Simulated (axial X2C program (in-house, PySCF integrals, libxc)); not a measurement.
BhCl⁻: relativistic diatomic calculation

System: BhCl⁻, single determinant with Ω = 3/2 (not the lowest found). The distance is the PBE0 minimum at charge −1.
Method: expectation values, HF and Kohn-Sham, two-component X2C with atomic mean-field Coulomb and Gaunt terms, Bh dyall-acv3z, Cl dyall-av3z (cores contracted) (axial X2C program (in-house, PySCF integrals, libxc)).

Summary:

- outcome: converged; the levels of theory disagree widely; a filled level lies above zero
- hardware: 1 thread of Arm Neoverse N1, 16 GiB of memory available, shared host
- wall time: 23 s
- peak memory: 0.61 GiB

Notes:

The highest filled level (PBE0, up to 0.76 eV) lies above zero. That is common for anions, where the functional's self-interaction leaves the outer electrons unbound; only the finite basis holds them, so such levels depend on it.

Input file:
```
{"zs": [107, 17], "q": -1, "bas": ["dyall-acv3z", "dyall-av3z"], "r0": 2.4, "levels": ["PBE0", "HF", "PBE50", "B3LYP", "r2SCAN"], "nst": 3}
```

The line is the task of a batch: nuclear charges, charge, bases, the levels to run, a first guess of the distance and further settings. This report covers the levels named above. The log is that of the reference distance, started from orbitals converged before.

The run was one of a batch that the task file lists, launched with:
```bash
python <driver script> task.json out
```

The program's output:
```
two-component X2C + atomic mean field  PBE0
basis functions 292  fitting functions 1301  grid points 5082
iter        total energy     max residual
   1     -42172.809222601     1.56e-05
   2     -42172.809222611     1.28e-05
   3     -42172.809222617     1.01e-05
   4     -42172.809222621     4.77e-06
converged
one-electron -57596.69185979  Coulomb 15777.73001853  exact exchange -167.58586573  xc functional -516.47217783  nuclear repulsion 383.03754344  atomic mean-field constant -52.82688124
```

Expectation values by level of theory:

| quantity | PBE0 | HF | PBE50 | B3LYP | r2SCAN |
| --- | --- | --- | --- | --- | --- |
| effective field for an electron dipole moment (GV/cm) | 164 | −53.5 | 128 | 162 | 184 |
| field gradient at the first nucleus (a.u.) | −5.74 | 2.47 | −6.98 | −4.29 | −6.91 |
| field gradient at the second nucleus (a.u.) | 1.30 | 1.52 | 1.34 | 1.19 | 1.20 |
| A∥/gI, first nucleus (MHz) | −499 | −1140 | −597 | −642 | 1530 |
| A∥/gI, second nucleus (MHz) | −44.0 | −67.6 | −40.9 | −46.7 | −37.0 |

Each column comes from one determinant with 3 or more unpaired spinors, which can mix states, in a basis with contracted cores. The levels disagree widely: the effective field runs from −53.5 to 184 GV/cm, A∥/gI at the first nucleus runs from −1140 to 1530 MHz and the field gradient at the first nucleus runs from −6.98 to 2.47 a.u. They may not all have settled in the same state, and these values aren't reliable properties of the molecule.

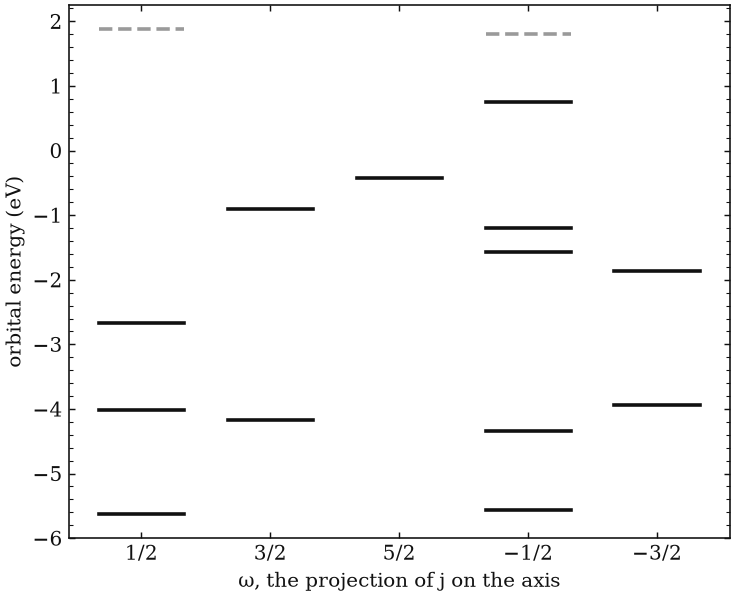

**Figure 1.** Orbital energies (PBE0) near the frontier at 2.51 Å, filled (solid) and empty (dashed). The highest filled spinor (−1/2; 62 % Bh d, 27 % Bh p) lies at 0.76 eV, the lowest empty one (−1/2; 98 % Bh p) at 1.80 eV. A filled level above zero is held only by the finite basis .
